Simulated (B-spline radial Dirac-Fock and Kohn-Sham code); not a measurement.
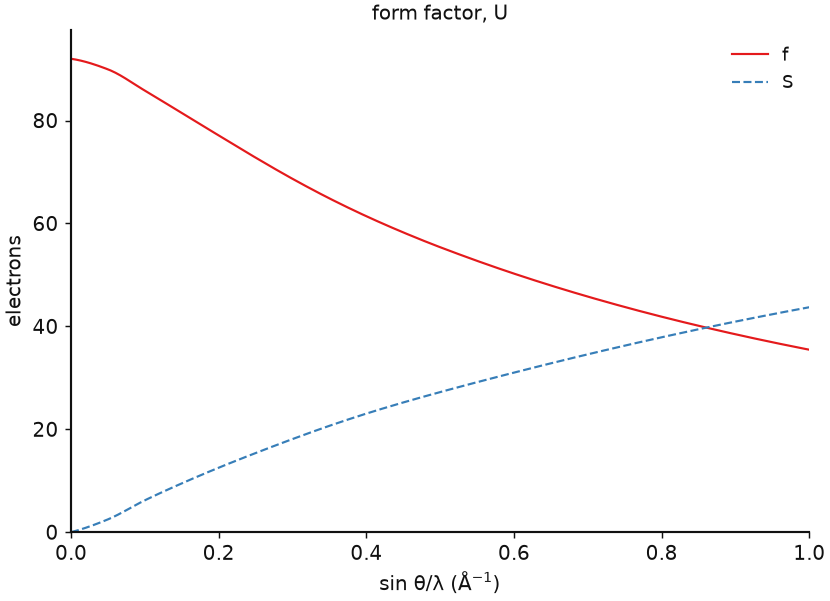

The X-ray form factor f and the incoherent scattering function S against sin θ/λ. System: the uranium atom, configuration [Rn] 5f3 7s2 7p1, which is not the ground configuration. Method: the spherical Dirac–Fock density (average of configuration), S by Waller and Hartree (computed with a B-spline radial code).

f starts at 92, the number of electrons, falls to half near sin θ/λ = 0.70 Å⁻¹, and is 55.4 at sin θ/λ = 0.50 Å⁻¹ and 35.5 at sin θ/λ = 1.00 Å⁻¹. S rises from 0 to 27.2 at sin θ/λ = 0.50 Å⁻¹ and tends to 92. The initial fall is set by Σ⟨r²⟩ = 128 bohr².
